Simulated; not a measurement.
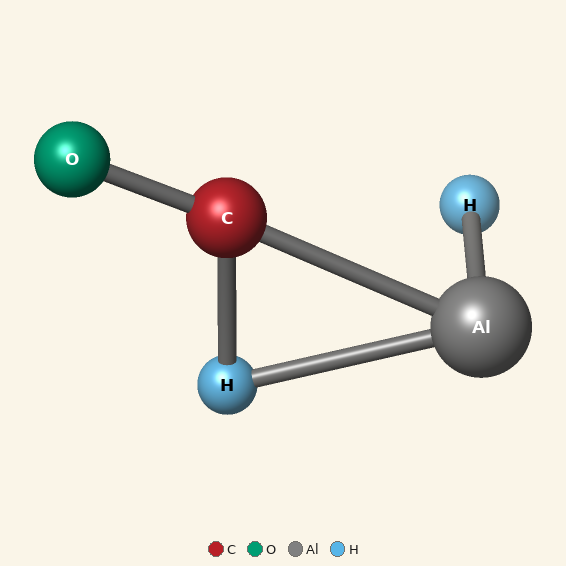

Charge −1, singlet. The geometry was computed by an optimisation with PBE0-D4/def2-TZVPD. No frequency run is at hand to confirm it as a minimum. Method: RKS PBE0-D4/def2-TZVPPD.

Q: Give the HOMO energy (Kohn–Sham orbital) at this level.

A: −0.44 eV.

Run time: the PBE0-D4/def2-TZVPPD run behind this (5 atoms in its input) took 2 s on 2 threads of Arm Neoverse V1. The host was shared with other jobs. The program was a development build.
